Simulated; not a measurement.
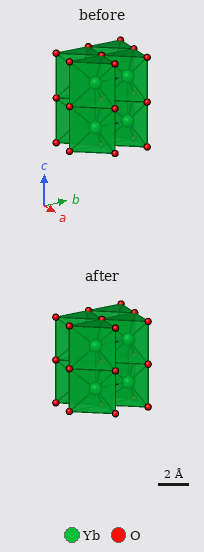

The structure of crystalline YbO (built on the WC type) before (top) and after (bottom) a relaxation, at one scale.

Style: polyhedral. Shown: the cell of the calculation, slightly off an axis.

Computed with DFT PBEsol, scalar-relativistic, plane waves, PAW.

The input:
```yaml
crystal:
  lattice:
    - [3.2012902214, 0.0, 0.0]
    - [-1.6006451107, 2.7723986566, 0.0]
    - [0.0, 0.0, 3.124300651]
  atoms:
    - { symbol: Yb, position: [0.0, 0.0, 0.0] }
    - { symbol: O, position: [0.6666666667, 0.3333333333, 0.5] }
basis:
  ecutwfc: 420
  ecutrho_ratio: 4
kpoints:
  mp_grid: { grid: [12, 12, 10] }
hamiltonian:
  xc: pbesol
scf:
  occupations: { method: gaussian, width: 0.05 }
output:
  forces: true
  stress: true
  eigenvalues: true
relax:
  f_tol: 0.01
  max_steps: 60
  cell: { stress_tol: 0.15 }
```

**Summarise the run.**

The atoms keep their places relative to the cell (all moves are under 0.005 Å). The drawn cell changes as follows: a = b 3.201 → 3.248 Å (+1.5 %), c 3.124 → 2.985 Å (−4.5 %); the volume changes by −1.7 %. Among the contacts that change: Yb1–Yb1 3.124 → 2.985 Å, Yb1–Yb1 (another image) 3.201 → 3.248 Å, Yb1–O2 2.420 → 2.397 Å. Bond angles that change, for instance: O2–Yb1–O2 80.4° → 77.0°, Yb1–O2–Yb1 80.4° → 77.0°, O2–Yb1–O2 82.8° → 85.3°. The space group stays P-6m2 (No. 187). Over 3 accepted moves (5 points after the start) the energy falls by 29.9 meV per atom. All forces vanish by symmetry, so only the cell relaxes. Pressure: −2.84 GPa at the start and 0.00 GPa at the end. At 2 points the geometry stayed and the basis and grid were re-selected for the new cell (energy shift of 0.2 meV per atom at most each time). The run took about 80 core-seconds on a shared host.

Limits of the set-up: 4f states are treated without a Hubbard U.
